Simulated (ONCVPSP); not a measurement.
Sn: pseudopotential generation

System: tin (Sn, Z = 50), core [Kr] 4d10, reference valence 5s2 5p2, valence charge 4.
Method: ONCV potential, PBEsol, scalar-relativistic, made with ONCVPSP 4.0.1.

The input:
```
# ATOM AND REFERENCE CONFIGURATION
# atsym  z   nc   nv     iexc    psfile
  Sn 50.00    9    2  -116133      upf
#
#   n    l    f
    1    0    2.00
    2    0    2.00
    2    1    6.00
    3    0    2.00
    3    1    6.00
    3    2   10.00
    4    0    2.00
    4    1    6.00
    4    2   10.00
    5    0    2.00
    5    1    2.00
#
# PSEUDOPOTENTIAL AND OPTIMIZATION
# lmax
    2
#
#   l,   rc,      ep,       ncon, nbas, qcut
    0    2.15    0.00    3    7    2.70
    1    1.62    0.00    4    7    3.90
    2    2.35    0.13    4    9    4.10
#
# LOCAL POTENTIAL
# lloc, lpopt,  rc(5),   dvloc0
    4    1    1.62    2.00
#
# VANDERBILT-KLEINMAN-BYLANDER PROJECTORs
# l, nproj, debl
    0    2    1.60
    1    1    3.30
    2    3    1.50
#
# MODEL CORE CHARGE
# icmod, fcfact, rcfact
    3    5.25    1.70
#
# LOG DERIVATIVE ANALYSIS
# epsh1, epsh2, depsh
   -2.00    5.00    0.02
#
# OUTPUT GRID
# rlmax, drl
    6.00    0.01
#
# TEST CONFIGURATIONS
# ncnf
    4
# nvcnf
#   n    l    f
    2
    5    0    2.00
    5    1    1.00
#
    2
    5    0    2.00
    5    1    0.00
#
    2
    5    0    1.00
    5    1    0.00
#
    2
    5    0    2.00
    5    1    1.50
#
```

Launched with:
```bash
oncvpsp.x < Sn.dat > Sn.out
```

Log (extracts):
```
ONCVPSP  (Optimized Norm-Conservinng Vanderbilt PSeudopotential)
scalar-relativistic version 4.0.1

#   n    l    f        energy (Ha)
    1    0    2.00    -1.0656935E+03
    2    0    2.00    -1.6089060E+02
    2    1    6.00    -1.4445614E+02
    3    0    2.00    -3.1038288E+01
    3    1    6.00    -2.5668682E+01
    3    2   10.00    -1.7396687E+01
    4    0    2.00    -4.9150172E+00
    4    1    6.00    -3.2914150E+00
    4    2   10.00    -9.4784630E-01
    5    0    2.00    -3.8937506E-01
    5    1    2.00    -1.3629713E-01

Reference configufation results
  iterations    25
  all-electron total energy (Ha)   -6.17445273D+03

Begin loop to  construct optimized pseudo wave functions
and semi-local pseudopoentials for all angular momenta

   Wellstate for l =  0  n =  7
     eigenvalue =   1.2106
     asymptotic potential =   1.7106
     half-point radius =  5.1688

Calculating optimized projector #   1

 for l=   0

    Fraction of norm inside rc  0.437207
    Optimizing pswf for qcut=   2.70 a_B^-1,  ecut=   3.65 Ha
    Residual kinetic energy error=  5.86D-03 Ha

    Energy error per electron        Cutoff
         Ha          eV             Ha
         0.01000     0.27211        3.13
         0.00100     0.02721       16.33
         0.00010     0.00272       35.39
         0.00001     0.00027       73.04

Calculating optimized projector #   2

 for l=   0

    Fraction of norm inside rc  0.107702
    Optimizing pswf for qcut=   2.70 a_B^-1,  ecut=   3.65 Ha
    Residual kinetic energy error=  2.55D-02 Ha

    Energy error per electron        Cutoff
         Ha          eV             Ha
         0.01000     0.27211        4.26
         0.00100     0.02721       11.14
         0.00010     0.00272       29.51
         0.00001     0.00027       38.22

Calculating optimized projector #   1

 for l=   1

    Fraction of norm inside rc  0.060437
    Optimizing pswf for qcut=   3.91 a_B^-1,  ecut=   7.65 Ha

optimize: ERROR ps0norm > uunorm, code will stop
```

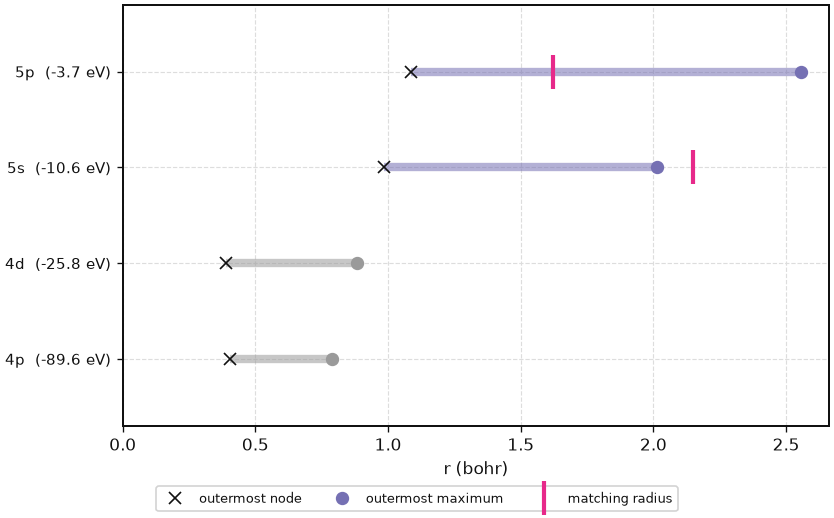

*Outer shells of the all-electron reference atom: each bar runs from the outermost node (or the nucleus) to the outermost maximum of u(r); the tick is the radius chosen for the pseudo-wave. Shells without a tick have no pseudo-wave of their own. Levels, nodes and maxima are from ld1.x, scalar-relativistic.*

- Radii against the shells: 5s: 2.15 bohr, outside the maximum; 5p: 1.62 bohr, between node and maximum.

Outcome:

- outcome: ended with an error
- hardware: 1 CPU thread, shared host
- wall time: 0.54 s

Diagnosis:

The generator stopped with the message “optimize: ERROR ps0norm > uunorm, code will stop”. In words: the continuity conditions at rc already need more norm inside rc than the all-electron wave has, so norm conservation cannot be met. It was at work on the p channel when it stopped.
